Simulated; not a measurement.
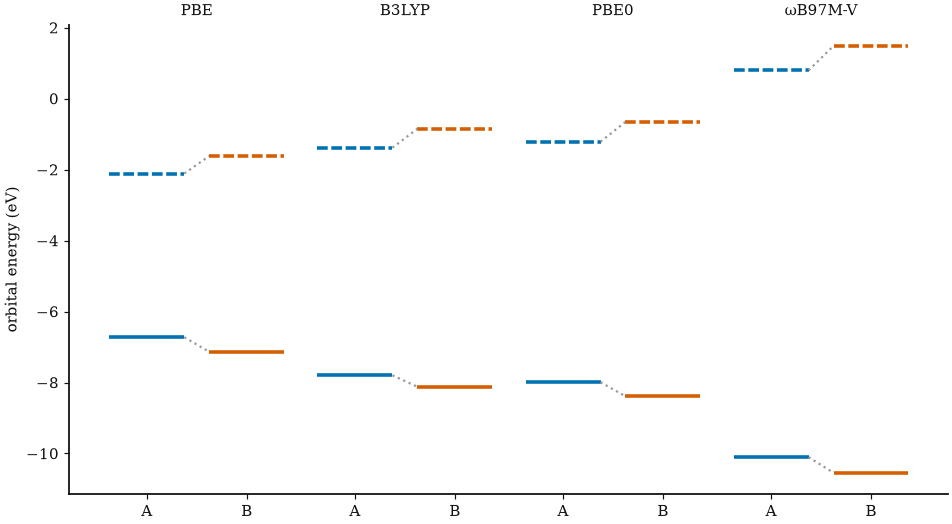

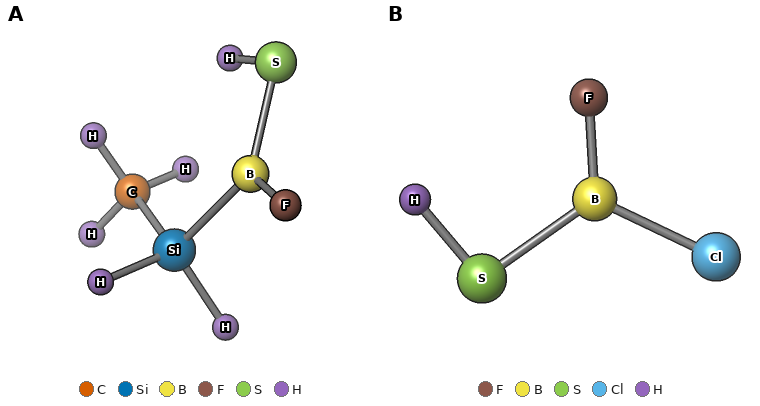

One change: A, CH₆BFSSi (SMILES C[SiH2]B(F)S), becomes B, BHSClF (SMILES FB(S)Cl). CH₅Si (bound through Si) on B is replaced by Cl. HOMO (solid) and LUMO (dashed) computed in def2-TZVPP at PBE0-D4/def2-TZVP geometries, both minima by their frequencies, gas phase. Empty levels above zero depend strongly on the basis.

### What does the change do to HOMO and LUMO?

PBE: the HOMO falls by 0.41 eV, the LUMO rises by 0.50 eV, and the separation goes from 4.61 to 5.52 eV. B3LYP: the HOMO falls by 0.32 eV, the LUMO rises by 0.54 eV, and the separation goes from 6.41 to 7.27 eV. PBE0: the HOMO falls by 0.39 eV, the LUMO rises by 0.56 eV, and the separation goes from 6.78 to 7.73 eV. ωB97M-V: the HOMO falls by 0.44 eV, the LUMO rises by 0.69 eV, and the separation goes from 10.90 to 12.03 eV.

### Do the functionals agree on the effect?

They agree on the direction for both levels; the HOMO shift lies between −0.44 and −0.32 eV and the LUMO shift between 0.50 and 0.69 eV, while the separations themselves differ by up to 6.5 eV between functionals.

Known limits of this run: one conformer of each flexible molecule.
